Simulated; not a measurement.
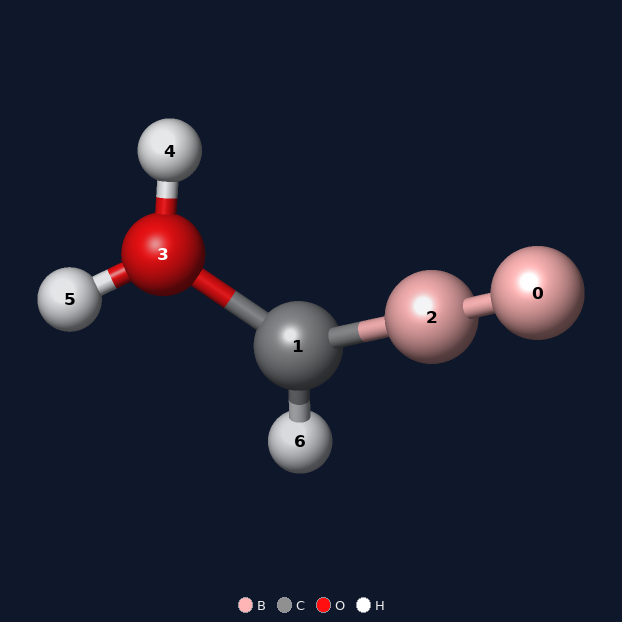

The structure as it stands in the input. Atoms are numbered from 0, in the order of the input.

Input file:

```yaml
crystal:
  periodic: [false, false, false]
  atoms:
    - {symbol: B, position_ang: [0.882764, -0.329092, 2.519724]}
    - {symbol: C, position_ang: [-0.500579, -0.131131, 0.196439]}
    - {symbol: B, position_ang: [0.260035, -0.247868, 1.488436]}
    - {symbol: O, position_ang: [0.144049, 0.228061, -1.136134]}
    - {symbol: H, position_ang: [1.022043, -0.112409, -1.368740]}
    - {symbol: H, position_ang: [-0.323921, 0.807600, -1.757454]}
    - {symbol: H, position_ang: [-1.579510, -0.271295, 0.257090]}
basis:
  gaussian: {orbitals: def2-SVP}
magnetization: {spin_polarized: true, initial_magnetization: 1}
hamiltonian: {xc: pbe, dispersion: d4}
relax: {f_tol: 0.03, max_steps: 250}
```

Command:

```sh
dft run in.yaml --threads 2 --pin off --events-out ev --progress --plain --max-ram 4352MiB
```

Output (its end):

```
mean field -4469.34194509 eV, -164.2452870533 hartree, gradient 1.6e-5 eV, S^2 0.966297; 6 other end points of the search recorded, 0 dependent functions left out
the calculation of the forces begins
reference -4469.34197739 eV, -164.2452882405 hartree; 14, 13 occupied and 57, 58 virtual orbitals, 783 factors
Total energy: -4469.44711979 eV, -164.2491521523 hartree
Atom 0 at     1.331923    -0.054438     2.538657 Å, force     0.009503     0.001031     0.005209 eV/Å
Atom 1 at    -0.893814    -0.247353     0.673024 Å, force     0.002025     0.000467     0.008665 eV/Å
Atom 2 at     0.159368    -0.153327     1.532673 Å, force    -0.015515    -0.000805    -0.009377 eV/Å
Atom 3 at     0.122246     0.221243    -1.859289 Å, force     0.000703     0.002474    -0.001143 eV/Å
Atom 4 at     0.606331    -0.486000    -1.391812 Å, force    -0.000228    -0.002890    -0.001569 eV/Å
Atom 5 at     0.322939     0.989357    -1.291376 Å, force    -0.001144    -0.000427     0.001192 eV/Å
Atom 6 at    -1.744113    -0.325617    -0.002517 Å, force     0.004656     0.000150    -0.002976 eV/Å
Dipole moment:     0.198320     0.030387     0.208284 e Å
```

Run time: the calculation behind this (7 atoms in its input) took 28 s of wall time on 2 threads of Arm Neoverse V2. The host was shared with other jobs. The program was a development build.
